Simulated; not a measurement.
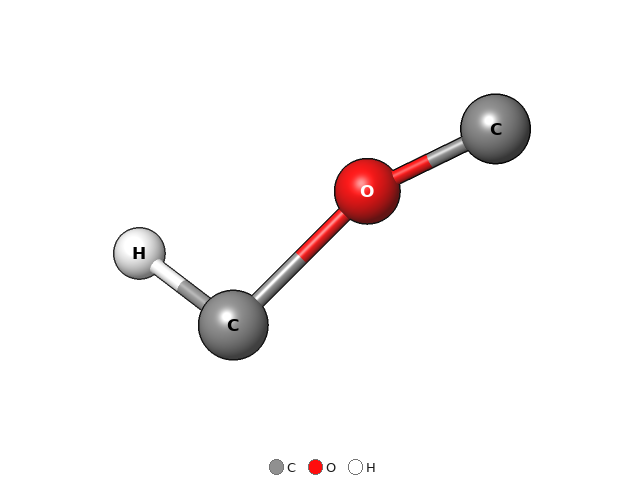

Charge +1, singlet. The computed structure is the end point of a PBE0-D4/def2-TZVP optimisation. No frequency run is at hand to confirm it as a minimum. Properties computed with RKS PBE0-D4/def2-TZVPP.

Computed properties:

The species is C2HO(+).
- HOMO energy (Kohn–Sham orbital): −16.23 eV
- LUMO energy (Kohn–Sham orbital): −12.01 eV
- HOMO–LUMO gap: 4.22 eV

Cost: the PBE0-D4/def2-TZVPP run behind this (4 atoms in its input) took 0.65 s of wall time on 2 threads of Arm Neoverse V2. The host was shared, and the program was a development build.
